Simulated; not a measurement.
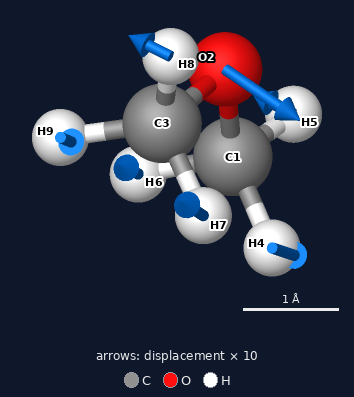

A relaxation of C₂H₆O. The starting structure is drawn; blue arrows show the displacements, magnified 10 times. The two geometries are superimposed by the best rigid fit.

A ball-and-stick model, seen from a free direction.

Level of theory: RKS PBE0-D4/def2-TZVP. Settings: force threshold 0.005 eV/Å; at most 200 steps.

Q: What happened in the run?

A: O2 moves most after the best rigid fit: 0.10 Å. Largest moves by element: O 0.10 Å, H 0.09 Å. C stays in place. Among the contacts that change: C1–O2 1.409 → 1.399 Å. Over 5 geometry steps the energy falls by 0.019 eV. Largest force component: 0.42 eV/Å at the start, 0.00032 eV/Å at the end.

Run time: the PBE0-D4/def2-TZVP relaxation behind this (9 atoms in its input) needed 6.5 s of wall time on 4 threads of Arm Neoverse V1. The host was shared, so the time is rough. The program was a development build.
